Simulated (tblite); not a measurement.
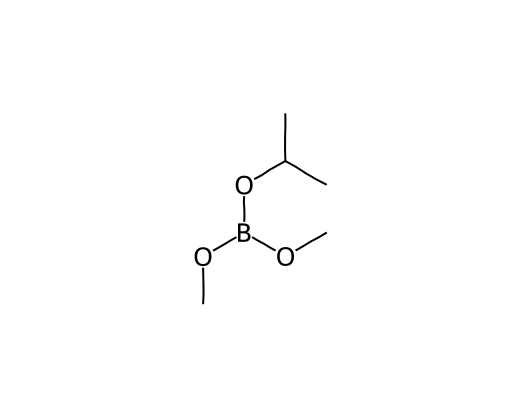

Figure made from data computed with tblite.

2D structure.

> Transcribe the drawing into SMILES.

COB(OC)OC(C)C

> What is the molecular formula?

C5H13BO3.

Time and hardware: the GFN2-xTB harmonic vibrations run behind this (22 atoms in its input) took 1.4 s on one thread of Arm Neoverse N1, with a peak memory of 0.18 GiB. The host was shared with other jobs.
